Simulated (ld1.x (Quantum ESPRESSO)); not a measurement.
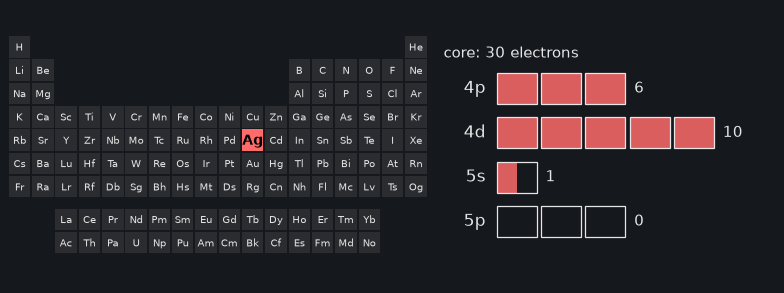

Figure 1. Left, the place of silver in the periodic table; right, the valence shells of the reference configuration: a box for each of the 2l + 1 orbitals, shaded by the share of the shell that is filled, with the electron count at the right. The shells are those of the unaltered input.

Pseudopotential generation, with input and output: Ag

- system: silver (Ag, Z = 47), core [Ar] 3d10 4s2, reference valence 4p6 4d10 5s1 5p0, valence charge 17. (This line and the method describe the unaltered input from which the odd one was made.)
- method: TM potential, PBE, fully relativistic, made with ld1.x (Quantum ESPRESSO) 7.5

### The input
```
 &input
   title='Ag', zed=47., rel=2, dft='PBE', iswitch=3,
   config='[Kr] 4d10 5s1 5p0', rel_dist='average',
   nld=5, rlderiv=2.45, eminld=-6.0, emaxld=5.0, deld=0.02
 /
 &inputp
   pseudotype=2, tm=.true., lloc=1,
   nlcc=.true.,
   file_pseudopw='Ag.UPF', file_wfcaegen='ae.wfc', file_wfcncgen='nc.wfc', file_beta='beta', file_chi='chi'
 /
3
5S  1  0   1.00   0.00  2.25  2.25  0.0
4P  2  1   6.00   0.00  1.55  1.55  0.0
4D  3  2  10.00   0.00  1.05  1.05  0.0
 &test
   configts(1)='4p6 4d10 5s1 5p0'
 /
```

Command:
```bash
ld1.x < Ag.in > Ag.out
```

### Log
```
     Program LD1 v.7.5

 %%%%%%%%%%%%%%%%%%%%%%%%%%%%%%%%%%%%%%%%%%%%%%%%%%%%%%%%%%%%%%%%%%%%%%%%%%%%%%
     Error in routine ld1_setup (4):
     mismatch between lloc and l of spin-orbit split wfc chosen for local potential
 %%%%%%%%%%%%%%%%%%%%%%%%%%%%%%%%%%%%%%%%%%%%%%%%%%%%%%%%%%%%%%%%%%%%%%%%%%%%%%

     stopping ...
```

### Outcome

- outcome: refused by the program
- hardware: 1 CPU thread, shared host

### Diagnosis

This input holds a deliberate fault: lloc set to 1 without reordering the list of waves. The generator stopped with the message “ld1_setup: mismatch between lloc and l of spin-orbit split wfc chosen for local potential”.

Run time: the run behind this lasted 0.01 s of wall time on one thread (processor not recorded).
